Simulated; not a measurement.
# 1T-SnSSe monolayer in a perpendicular field

Aim: how the 1T-SnSSe monolayer screens a field along its normal, and what the field does to its bands. A positive field points along +c.

Method: plane-wave DFT, PBE-D3(BJ), built-in PAW.

**1. The starting structure**

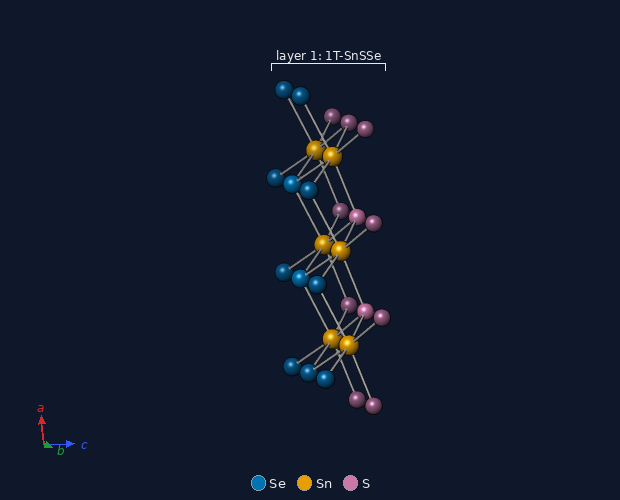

The starting structure, seen from the side, with the c axis across the page (selenium blue, tin orange, sulfur pink). 2×1×1 cells are drawn. Some periodic images of atoms are drawn too.

The cell holds 3 atoms: 1 Se, 1 Sn and 1 S. Cell: a = 3.785 Å, b = 3.785 Å, c = 35.048 Å, α = 90.0°, β = 90.0°, γ = 120.0°. Vacuum lies along c.

**2. Relaxation**

The starting cell is a guess, so the in-plane lattice and the atoms are relaxed first, with the slab cut off from its images along the normal.

Contents of input.yaml:

```yaml
crystal:
  lattice:
    - [3.785, 0.0, 0.0]
    - [-1.8925, 3.2779061533, 0.0]
    - [0.0, 0.0, 35.0478710193]
  atoms:
    - { symbol: Se, position: [0.6666666667, 0.3333333333, 0.4707846588] }
    - { symbol: Sn, position: [0.0, 0.0, 0.5036951836] }
    - { symbol: S, position: [0.3333333333, 0.6666666667, 0.5292153412] }
  periodic: [true, true, false]
kpoints:
  mp_grid: { grid: [12, 12, 1] }
hamiltonian:
  xc: pbe
  dispersion: d3bj
scf:
  occupations: { method: fermi_dirac, width: 0.05 }
  convergence: { dr2_threshold: 1.0e-09 }
relax:
  f_tol: 0.004
  max_steps: 90
  cell: {}
output:
  write_potential: true
  write_density: true
  volumetric_format: npy
```

The run is started by

```
$ dft run input.yaml --threads 2 --pin off --max-ram 3072MiB --backend cpu --events-out ev --progress --plain --runs-dir out
```

Numbers of over 12 decimals in the logs are rounded to 6 here.

Output:

```text
Warning: relax.cell: scf.convergence.dr2_threshold = 1e-9 eV is looser than the 2.06681038817e-10 eV advised for a relaxation that steers and ends on the stress (1e-10 eV for each atom of the cell: 3, times the square of relax.cell.stress_2d_tol = 0.05 N/m over 12.0 Å (the atoms' height at the walk's start and 5 Å past either face), 4.150e-2 GPa, over a crystal's default 0.05). What an SCF threshold leaves in a stress goes as its square root, and in the free energy as the threshold itself, and one threshold admits the most on a small cell: [figures from the program's tests cut] Set scf.convergence.dr2_threshold to 2.06681038817e-10 eV or tighter. [rest of the remark cut]
Engine: dft, aarch64-unknown-linux-gnu
Pseudopotentials: kind: paw
Pseudopotential: Se, paw, valence charge 16, recommended cutoff 420 eV (normal), Se.paw
Pseudopotential: Sn, paw, valence charge 14, recommended cutoff 420 eV (normal), Sn.paw
Pseudopotential: S, paw, valence charge 6, recommended cutoff 420 eV (normal), S.paw
Functional definition: PBE
  parameter kappa = 0.804
  parameter beta = 0.066725
  exchange = pbe_x(kappa = kappa, mu = beta*pi^2/3)
  correlation = pbe_c(beta = beta)
Crystal: 3 atoms, lattice volume = 434.835 Å³
Basis set: ecut = 420 eV, 8565 PW (Γ), exchange–correlation on 54×54×480 points (8 copies of the dense FFT grid, shifted against one another)
Bands: 22, of which v1, the nominal top of the filled ones, is band 18 counted from 1 (17 counted from 0)
Symmetry: 6 space group operations
Space group: P3m1 (ITA 156), of the structure as read, at distance tolerance 7.6e-5 Å
k-points: 19 of 144 (time reversal used)
Non-local potential: Se, projectors of the file, l = 0: 2, l = 1: 2, l = 2: 3, l = 3: 1
Non-local potential: Sn, projectors of the file, l = 0: 2, l = 1: 2, l = 2: 2, l = 3: 2
Non-local potential: S, projectors of the file, l = 0: 2, l = 1: 2, l = 2: 2
PAW form: soft (Blöchl's): semilocal exchange-correlation on the pseudo side does not see the compensation charge
PAW one-centre angular grid: Se, 590 points (default); XC on 64 Gauss nodes
PAW one-centre angular grid: Sn, 590 points (default); XC on 64 Gauss nodes
PAW one-centre angular grid: S, 110 points (default); XC on 64 Gauss nodes
Initial density: superposition of atomic densities (neutral atoms: chi_scale 0, normalization atom), corrected by the library's trained network
Initial wavefunctions: pseudopotential atomic-orbital guess
Functional: x = pbe(κ = 0.804, μ = 0.219515), c = pbe(β = 0.066725)
SCF iter   1: F=—  HF=-12394.465400 eV  |F-HF|=—  |Δ(HF+E_count)|=         —  Δρ=1.80e-3  dr2=3.04e-2  ethr=1.77e-3  ⟨swp⟩=16.0  Hψ=3690  notcnv=0
preconditioner: auto → Resta (q_TF=auto, 1.801 Å⁻¹)  ε∞=1.4  [insulator: Δε(μ)=1.256 eV  Ē_g=10.665 eV  σ=0.050 eV  W_gap=1.00  n_scr=20 (ndim 8)  ℏωp=7.1 eV  f_vac=0.825  D(μ)=0.00/eV (n_scr^D=0)  ε∞_Penn≈1.4  vacuum switching on, ρ_ref=8.2e-3 e/Å³]
SCF iter   2: F=—  HF=-12394.457509 eV  |F-HF|=—  |Δ(HF+E_count)|=   7.89e-3  Δρ=6.89e-4  dr2=1.06e-2  ethr=8.44e-5  ⟨swp⟩=4.5  Hψ=1161  notcnv=0
SCF iter   3: F=—  HF=-12394.456700 eV  |F-HF|=—  |Δ(HF+E_count)|=   8.08e-4  Δρ=3.97e-4  dr2=4.27e-3  ethr=2.94e-5  ⟨swp⟩=3.7  Hψ=760  notcnv=0
SCF iter   4: F=—  HF=-12394.456331 eV  |F-HF|=—  |Δ(HF+E_count)|=   3.69e-4  Δρ=2.06e-4  dr2=5.30e-4  ethr=1.19e-5  ⟨swp⟩=2.3  Hψ=519  notcnv=0
SCF iter   5: F=—  HF=-12394.456471 eV  |F-HF|=—  |Δ(HF+E_count)|=   1.40e-4  Δρ=6.06e-5  dr2=3.14e-5  ethr=1.47e-6  ⟨swp⟩=3.6  Hψ=742  notcnv=0
SCF iter   6: F=—  HF=-12394.456511 eV  |F-HF|=—  |Δ(HF+E_count)|=   4.05e-5  Δρ=1.49e-5  dr2=8.29e-7  ethr=8.72e-8  ⟨swp⟩=3.5  Hψ=888  notcnv=0
SCF iter   7: F=—  HF=-12394.456540 eV  |F-HF|=—  |Δ(HF+E_count)|=   2.87e-5  Δρ=3.71e-6  dr2=9.50e-8  ethr=2.30e-9  ⟨swp⟩=3.5  Hψ=1021  notcnv=0
SCF iter   8: F=—  HF=-12394.456540 eV  |F-HF|=—  |Δ(HF+E_count)|=   2.40e-8  Δρ=1.19e-6  dr2=6.11e-9  ethr=2.64e-10  ⟨swp⟩=2.8  Hψ=857  notcnv=0
SCF iter   9: F=-12394.456540 eV  HF=-12394.456540 eV  |F-HF|=1.55e-9  |Δ(HF+E_count)|=   4.17e-9  Δρ=2.42e-7  dr2=2.07e-10  ethr=2.78e-12  ⟨swp⟩=14.1  Hψ=3569  notcnv=0
SCF 1 converged in 9 iterations: F = -12394.456540 eV  dr2 = 2.07e-10
  greatest PAW one-centre occupation: 1.000 electrons in one spin orbital (limit 2), on the Se atom at site 0 (counted from 0), in its partial waves of l = 2
relax step   1: F+E_penalty+E_count = -12394.45653991 eV  Δ(F+E_penalty+E_count) = +0.000e0 eV  max|allowed force component| = 5.180e0 eV/Å  Δτ_max = 0.0000 Å  P = +18.296 N/m  Ω = 434.835 Å³  fix = [c, alpha, beta]  reactions: c +0.000 N/m  (9 SCF iters, accepted)
Crystal: 3 atoms, lattice volume = 442.244 Å³
Basis set: ecut = 420 eV, 8613 PW (Γ), exchange–correlation on 54×54×480 points (8 copies of the dense FFT grid, shifted against one another)
Initial density: handed on by an earlier stage of this run
Initial wavefunctions: those handed on with the density
iter 1 solved again at ethr=3.17e-4 eV; its pass at ethr=3.10e-3 eV (dr2=1.14e-1 eV) is discarded
SCF iter   1: F=—  HF=-12396.182876 eV  |F-HF|=—  |Δ(HF+E_count)|=         —  Δρ=4.29e-3  dr2=1.12e-1  ethr=3.17e-4  ⟨swp⟩=2.2  Hψ=3566  notcnv=0
preconditioner: auto → Resta (q_TF=auto, 1.796 Å⁻¹)  ε∞=1.5  [insulator: Δε(μ)=1.499 eV  Ē_g=10.137 eV  σ=0.050 eV  W_gap=1.00  n_scr=20 (ndim 8)  ℏωp=7.1 eV  f_vac=0.818  D(μ)=0.00/eV (n_scr^D=0)  ε∞_Penn≈1.5  vacuum switching on, ρ_ref=7.5e-3 e/Å³]
SCF iter   2: F=—  HF=-12396.160598 eV  |F-HF|=—  |Δ(HF+E_count)|=   2.23e-2  Δρ=2.12e-3  dr2=3.03e-2  ethr=3.11e-4  ⟨swp⟩=4.3  Hψ=791  notcnv=0
SCF iter   3: F=—  HF=-12396.160081 eV  |F-HF|=—  |Δ(HF+E_count)|=   5.17e-4  Δρ=1.29e-3  dr2=2.94e-2  ethr=8.42e-5  ⟨swp⟩=4.1  Hψ=870  notcnv=0
SCF iter   4: F=—  HF=-12396.156388 eV  |F-HF|=—  |Δ(HF+E_count)|=   3.69e-3  Δρ=7.05e-4  dr2=1.66e-3  ethr=8.15e-5  ⟨swp⟩=3.2  Hψ=742  notcnv=0
SCF iter   5: F=—  HF=-12396.156428 eV  |F-HF|=—  |Δ(HF+E_count)|=   3.94e-5  Δρ=1.41e-4  dr2=6.04e-5  ethr=4.61e-6  ⟨swp⟩=3.3  Hψ=830  notcnv=0
SCF iter   6: F=—  HF=-12396.156412 eV  |F-HF|=—  |Δ(HF+E_count)|=   1.55e-5  Δρ=4.02e-5  dr2=4.36e-6  ethr=1.68e-7  ⟨swp⟩=2.9  Hψ=821  notcnv=0
SCF iter   7: F=—  HF=-12396.156414 eV  |F-HF|=—  |Δ(HF+E_count)|=   1.75e-6  Δρ=8.20e-6  dr2=1.26e-7  ethr=1.21e-8  ⟨swp⟩=3.1  Hψ=822  notcnv=0
SCF iter   8: F=—  HF=-12396.156436 eV  |F-HF|=—  |Δ(HF+E_count)|=   2.19e-5  Δρ=2.22e-6  dr2=1.38e-8  ethr=3.50e-10  ⟨swp⟩=3.0  Hψ=872  notcnv=0
SCF iter   9: F=—  HF=-12396.156436 eV  |F-HF|=—  |Δ(HF+E_count)|=   1.75e-8  Δρ=5.83e-7  dr2=1.28e-9  ethr=3.84e-11  ⟨swp⟩=3.1  Hψ=840  notcnv=0
[...]
SCF iter   5: F=—  HF=-12396.932619 eV  |F-HF|=—  |Δ(HF+E_count)|=   2.07e-4  Δρ=1.33e-4  dr2=9.21e-5  ethr=3.47e-6  ⟨swp⟩=3.6  Hψ=803  notcnv=0
SCF iter   6: F=—  HF=-12396.932581 eV  |F-HF|=—  |Δ(HF+E_count)|=   3.82e-5  Δρ=4.37e-5  dr2=6.51e-6  ethr=2.56e-7  ⟨swp⟩=3.1  Hψ=787  notcnv=0
SCF iter   7: F=—  HF=-12396.932579 eV  |F-HF|=—  |Δ(HF+E_count)|=   1.12e-6  Δρ=7.22e-6  dr2=2.42e-7  ethr=1.81e-8  ⟨swp⟩=3.4  Hψ=901  notcnv=0
SCF iter   8: F=—  HF=-12396.932604 eV  |F-HF|=—  |Δ(HF+E_count)|=   2.43e-5  Δρ=2.97e-6  dr2=3.54e-8  ethr=6.73e-10  ⟨swp⟩=3.0  Hψ=871  notcnv=0
SCF iter   9: F=—  HF=-12396.932604 eV  |F-HF|=—  |Δ(HF+E_count)|=   3.70e-8  Δρ=5.89e-7  dr2=1.78e-9  ethr=9.82e-11  ⟨swp⟩=4.0  Hψ=982  notcnv=0
SCF iter  10: F=-12396.932604 eV  HF=-12396.932604 eV  |F-HF|=3.86e-10  |Δ(HF+E_count)|=   1.05e-9  Δρ=1.72e-7  dr2=3.10e-10  ethr=2.78e-12  ⟨swp⟩=11.3  Hψ=2918  notcnv=0
SCF 3 converged in 10 iterations: F = -12396.932604 eV  dr2 = 3.10e-10
relax step   3: F+E_penalty+E_count = -12396.93260384 eV  Δ(F+E_penalty+E_count) = -7.762e-1 eV  max|allowed force component| = 1.357e0 eV/Å  Δτ_max = 0.1947 Å  P = +1.190 N/m  Ω = 441.005 Å³  energy of the carried Pulay correction = -4.609e-4 eV  fix = [c, alpha, beta]  reactions: c +0.000 N/m  (10 SCF iters, accepted)
[...]
relax step   4: F+E_penalty+E_count = -12397.06380741 eV  Δ(F+E_penalty+E_count) = -1.312e-1 eV  max|allowed force component| = 8.175e-1 eV/Å  Δτ_max = 0.2000 Å  P = -1.467 N/m  Ω = 433.549 Å³  energy of the carried Pulay correction = +9.682e-5 eV  fix = [c, alpha, beta]  reactions: c -0.000 N/m  (10 SCF iters, accepted)
[...]
relax step   5: F+E_penalty+E_count = -12397.10620382 eV  Δ(F+E_penalty+E_count) = -4.240e-2 eV  max|allowed force component| = 1.587e-1 eV/Å  Δτ_max = 0.0580 Å  P = -0.609 N/m  Ω = 431.604 Å³  energy of the carried Pulay correction = +2.439e-4 eV  fix = [c, alpha, beta]  reactions: c -0.000 N/m  (9 SCF iters, accepted)
[...]
relax step   6: F+E_penalty+E_count = -12397.10979550 eV  Δ(F+E_penalty+E_count) = -3.592e-3 eV  max|allowed force component| = 2.415e-2 eV/Å  Δτ_max = 0.0067 Å  P = -0.169 N/m  Ω = 427.930 Å³  energy of the carried Pulay correction = +5.236e-4 eV  fix = [c, alpha, beta]  reactions: c -0.000 N/m  (9 SCF iters, accepted)
[...]
relax step   7: F+E_penalty+E_count = -12397.11031009 eV  Δ(F+E_penalty+E_count) = -5.146e-4 eV  max|allowed force component| = 1.671e-2 eV/Å  Δτ_max = 0.0040 Å  P = -0.021 N/m  Ω = 426.170 Å³  energy of the carried Pulay correction = +6.583e-4 eV  fix = [c, alpha, beta]  reactions: c -0.000 N/m  (7 SCF iters, accepted)
[...]
relax step   8: F+E_penalty+E_count = -12397.11034475 eV  Δ(F+E_penalty+E_count) = -3.466e-5 eV  max|allowed force component| = 3.844e-4 eV/Å  Δτ_max = 0.0010 Å  P = -0.002 N/m  Ω = 425.920 Å³  energy of the carried Pulay correction = +6.775e-4 eV  fix = [c, alpha, beta]  reactions: c -0.000 N/m  (6 SCF iters, accepted)
Initial wavefunctions: pseudopotential atomic-orbital guess (no wavefunctions were taken with the density)
iter 1 solved again at ethr=4.48e-7 eV; its pass at ethr=3.10e-3 eV (dr2=1.61e-4 eV) is discarded
SCF iter   1: F=—  HF=-12397.110006 eV  |F-HF|=—  |Δ(HF+E_count)|=         —  Δρ=8.26e-6  dr2=4.65e-8  ethr=4.48e-7  ⟨swp⟩=5.5  Hψ=4983  notcnv=0
eigensolver tolerance schedule: the retry pair's looser diagonalisation over-reported the residual by 3461.42 of it (diagonalisation noise at 1.00 of the residual, at the tolerance the schedule requests for it); recorded, not acted on — ethr = c·dr2/N_el stays at c = 1.0e-1
preconditioner: auto → Resta (q_TF=auto, 1.807 Å⁻¹)  ε∞=1.6  [insulator: Δε(μ)=0.932 eV  Ē_g=9.495 eV  σ=0.050 eV  W_gap=1.00  n_scr=20 (ndim 8)  ℏωp=7.2 eV  f_vac=0.802  D(μ)=0.00/eV (n_scr^D=0)  ε∞_Penn≈1.6  vacuum switching on, ρ_ref=6.5e-3 e/Å³]
SCF iter   2: F=—  HF=-12397.110001 eV  |F-HF|=—  |Δ(HF+E_count)|=   4.44e-6  Δρ=4.18e-6  dr2=1.48e-8  ethr=1.29e-10  ⟨swp⟩=4.9  Hψ=1361  notcnv=0
SCF iter   3: F=—  HF=-12397.110001 eV  |F-HF|=—  |Δ(HF+E_count)|=   4.05e-8  Δρ=1.48e-6  dr2=3.98e-8  ethr=4.12e-11  ⟨swp⟩=3.1  Hψ=793  notcnv=0
SCF iter   4: F=—  HF=-12397.110001 eV  |F-HF|=—  |Δ(HF+E_count)|=   2.34e-9  Δρ=8.77e-7  dr2=1.45e-8  ethr=4.12e-11  ⟨swp⟩=2.5  Hψ=572  notcnv=0
SCF iter   5: F=-12397.110001 eV  HF=-12397.110001 eV  |F-HF|=6.60e-10  |Δ(HF+E_count)|=  8.86e-10  Δρ=4.22e-7  dr2=2.30e-10  ethr=2.78e-12  ⟨swp⟩=14.9  Hψ=3732  notcnv=0
SCF 9 converged in 5 iterations: F = -12397.110001 eV  dr2 = 2.30e-10
relax step   9: F+E_penalty+E_count = -12397.11000135 eV  Δ(F+E_penalty+E_count) = +3.434e-4 eV  max|allowed force component| = 4.100e-4 eV/Å  Δτ_max = 0.0000 Å  P = -0.023 N/m  Ω = 425.920 Å³  fix = [c, alpha, beta]  reactions: c -0.000 N/m  stress off target by 2.34e-2 N/m on what of the cell is left free  SCF on the basis re-selected at this cell (its energy is not comparable with the rows above)  (5 SCF iters)
basis re-selected at this cell: Δ(F+E_penalty+E_count) = +3.434e-4 eV, ΔP = -0.021 N/m vs the last step (what re-selecting the basis moved, of the pressure what is left beyond the Pulay correction that the steps carried, after the strain that the cell walked since its last selection, with what the two solves' SCF thresholds leave and, on support functions, any second-order correction that the steps lacked; it is no m [...]
SCF converged after 5 iterations
Free energy (F): -12397.110001 eV
Harris-Foulkes:  -12397.110001 eV  (|F-HF|=6.60e-10)
Internal energy: -12397.109994 eV  (E = F + TS)
E sigma→0 (E₀):  -12397.109998 eV
Entropy (-TS):   -0.000007 eV (-0.002 meV/atom)
Fermi energy:    -5.661975 eV
--- Per-component energies (eV) ---
  E_band       = -979.636231
  E_kinetic    = 411.825542
  E_local      = -74271.636223  (includes V_loc(G=0)·N_el)
  E_nonlocal   = -597.863889
  E_hartree    = 36953.590587
  E_xc         = -581.771308
  E_vxc        = -279.336839  (∫ρ·V_xc dr)
  E_paw        = -6653.420010  (= ΣΔE_a)
  E_vpaw       = -149.806186  (= ΣTr[D̂ρ^β])
  E_aug_tail   = -0.000597  (compensation charges beyond the density's cutoff)
  E_ewald      = 32342.892138
  E_disp       = -0.726233  (pairwise vdW)
  E_smearing   = -0.000007  (= −TS)
  E_closure    = -0.000000  (closes the sum)
  Σ components = -12397.110001   (vs F -12397.110001, Δ=0.00e0)
--- Forces (eV/Å), atoms counted from 1 ---
  atom   1  Se     0.00000000    -0.00000000    -0.00031191
  atom   2  Sn    -0.00000000    -0.00000000     0.00041030
  atom   3  S      0.00000000     0.00000000    -0.00009755
  max |Σ_I F_I| component: 8.46e-7 eV/Å
--- 2D stress c σ (N/m, compression-positive) ---
       -0.023413       0.000000       0.000000
        0.000000      -0.023413      -0.000000
        0.000000      -0.000000      -0.000000
  P = ½ c Tr σ = -0.0234 N/m
--- Band table (eV; the first three rows and the last of 19) ---
  k-point 0: bands = [... 14 lower, -7.0830, -7.0830, -6.1492, -6.1492, -4.4180, -2.8284, -1.3191, -1.3191]
  k-point 1: bands = [... 14 lower, -7.3386, -7.2347, -6.6019, -6.1625, -4.0815, -2.3994, -1.4843, -1.1534]
  k-point 2: bands = [... 14 lower, -7.5856, -7.4540, -7.2103, -6.2301, -3.8155, -2.0886, -1.0509, -0.7649]
  k-point 18: bands = [... 14 lower, -9.8253, -9.5502, -7.1941, -7.0446, -4.1649, -0.7555, -0.6485, 0.6047]
  the weakly bound empty levels are not read free of the cell's end (no_gap_told)
--- Relaxed structure (8 steps of the walk, 8 accepted, 1 SCFs on fresh bases) ---
  F+E_penalty+E_count = -12397.11000135 eV   max|allowed force component| = 4.100e-4 eV/Å   (the final SCF, on the basis selected at the relaxed cell)
  cell:  # Å, volume = 425.9198 Å³
    - [3.746000, -2.8865882523639543e-18, 0]
    - [-1.873000, 3.244131, 0]
    - [0, 0, 35.0478710193]
  atoms:
    - { symbol: Se, position: [0.666667, 0.333333, 0.456495] }
    - { symbol: Sn, position: [6.619527944991338e-19, 0, 0.502729] }
    - { symbol: S, position: [0.333333, 0.666667, 0.544471] }
```

Run time: 2.4 min. Hardware: 2 threads of Arm Neoverse V1, shared host; peak memory 0.67 GiB; 4.8 min of CPU time.

Relaxation path:

| step | energy less that of the first step (eV) | largest force component (eV/Å) | volume (Å³) |
| --- | --- | --- | --- |
| 1 | 0.0000 | 5.1798 | 434.83 |
| 2 | -1.6999 | 3.3378 | 442.24 |
| 3 | -2.4761 | 1.3570 | 441.00 |
| 4 | -2.6073 | 0.8175 | 433.55 |
| 5 | -2.6497 | 0.1587 | 431.60 |
| 6 | -2.6533 | 0.0241 | 427.93 |
| 7 | -2.6538 | 0.0167 | 426.17 |
| 8 | -2.6538 | 0.0004 | 425.92 |
| 9* | -2.6535 | 0.0004 | 425.92 |

Relaxation steps marked * repeat the geometry before them on a plane-wave basis chosen anew for their cell, so energy and pressure can jump there.

The run keeps the 6 symmetry operations that it works with, so distortions that break them were not tested.

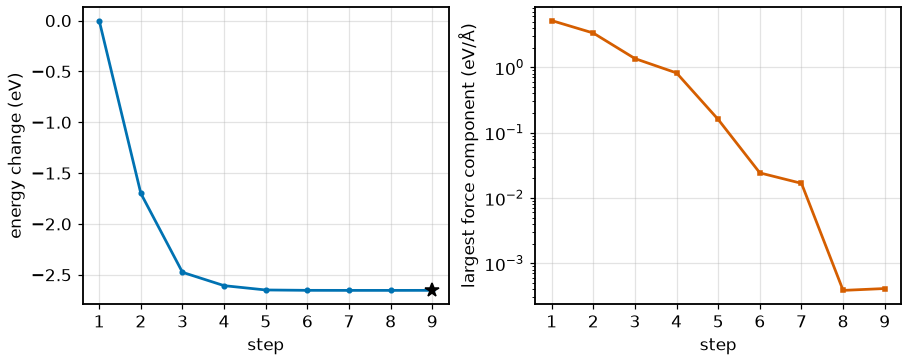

Energy and largest force along the relaxation. Stars mark steps on a basis chosen anew.

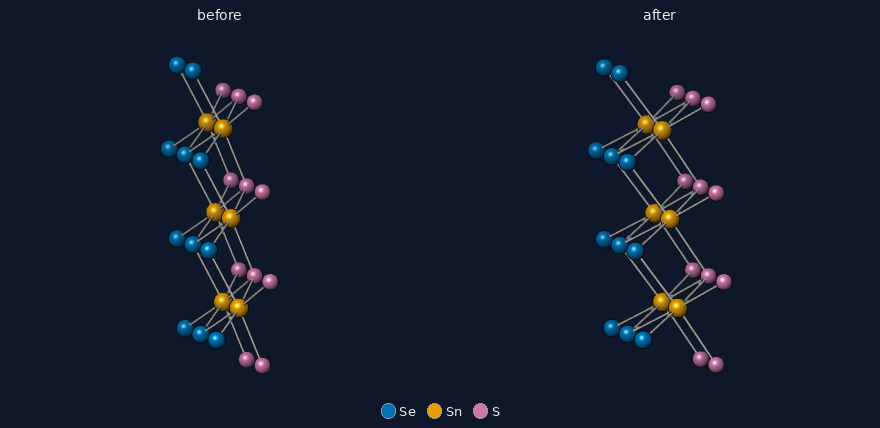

The structure before and after the relaxation, drawn at the same scale.

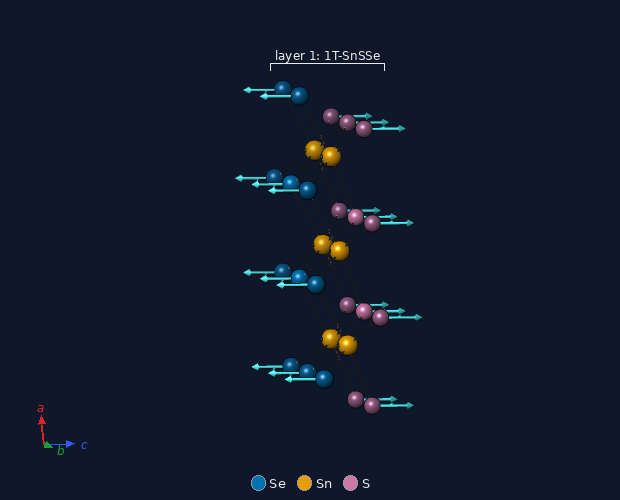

Displacements in the relaxation, exaggerated, measured against the changing cell; the longest in the cell stands for 0.53 Å. 2×1×1 cells are drawn. Some periodic images of atoms are drawn too.

| cell as run | before | after | change |
| --- | --- | --- | --- |
| a (Å) | 3.785 | 3.746 | -1.0 % |
| b (Å) | 3.785 | 3.746 | -1.0 % |

The atoms that moved most (Å, along periodic axes as changes of fractional coordinates times the final cell, across vacuum about the mean position):

| atom | dx | dy | dz | length |
| --- | --- | --- | --- | --- |
| S3 | 0.000 | 0.000 | 0.535 | 0.535 |
| Se1 | 0.000 | 0.000 | -0.501 | 0.501 |
| Sn2 | 0.000 | 0.000 | -0.034 | 0.034 |

The relaxed structure:

```cif
data_structure
_symmetry_space_group_name_H-M 'P 1'
_symmetry_Int_Tables_number 1
_cell_length_a 3.7460
_cell_length_b 3.7460
_cell_length_c 35.0479
_cell_angle_alpha 90.000
_cell_angle_beta 90.000
_cell_angle_gamma 120.000
_cell_volume 425.92
loop_
_atom_site_label
_atom_site_type_symbol
_atom_site_fract_x
_atom_site_fract_y
_atom_site_fract_z
_atom_site_occupancy
Se1 Se 0.66667 0.33333 0.45650 1
Sn2 Sn 0.00000 0.00000 0.50273 1
S3 S 0.33333 0.66667 0.54447 1
```

The lattice constant a goes from 3.785 to 3.746 Å.

(Continued in part 2 of 2.)

[Logs are printed without paths, hosts, clocks, repeated set-up lines and the standing remarks that a program may print on its own settings, such as how far it seeks lower states.]

[Hosts, paths, dates, database ids (printed as entryN), source tags and the programs' standing remarks are cut or masked in the printed files.]

[Maps of the electrostatic potential energy from the program leave out the sawtooth potential of an applied field or a dipole correction, so their vacuum need not be flat; planar profiles and work functions include it.]
